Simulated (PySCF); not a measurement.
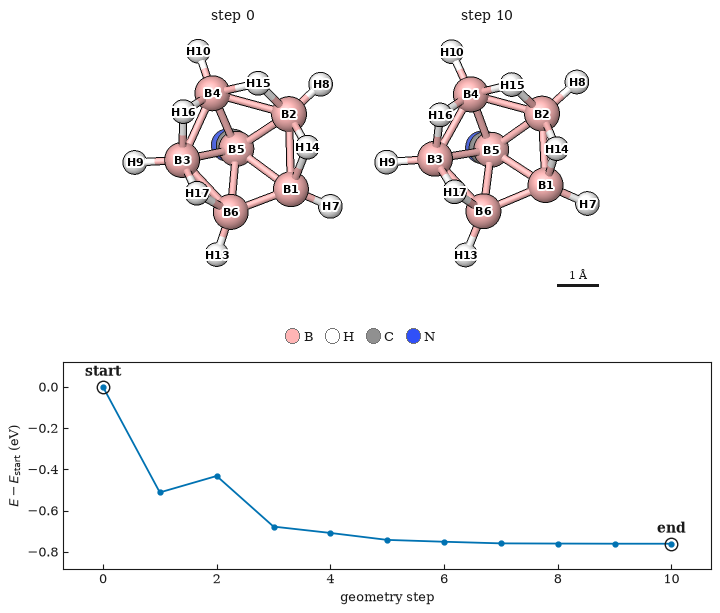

First and last geometry of a relaxation of CH₉B₆N, with the history of the run. The picture is a ball-and-stick view, seen at a tilt.

The start comes from GFN2-xTB. Its atoms were then displaced at random by about 0.03 Å.

These are results of PySCF 2.14.0, density-fitted response routines, PBE0-D3(BJ)/def2-SVP geometry optimisation, gas phase, not measurements. 

What do the curves and the structures tell?

Answer. It converged. The largest move after the best rigid fit is that of an H atom, 0.14 Å. Largest moves by element: H 0.14 Å, B 0.12 Å, C 0.08 Å, N 0.07 Å. Among the contacts that change: B–H 1.481 → 1.342 Å, B–B 1.938 → 1.801 Å, B–H 1.233 → 1.337 Å, B–B 1.832 → 1.743 Å. Bond angles that change, for instance: B–B–H 135.2° → 125.7°, H–B–H 98.9° → 89.4°, B–B–H 123.9° → 133.1°. Over 10 geometry steps the energy falls by 0.761 eV.

Run time: the PBE0-D3(BJ)/def2-SVP geometry optimisation behind this (17 atoms in its input) needed 2.1 min of wall time on one thread of Intel Xeon Platinum 8488C, with a peak memory of 0.7 GiB. The host was shared with other jobs.
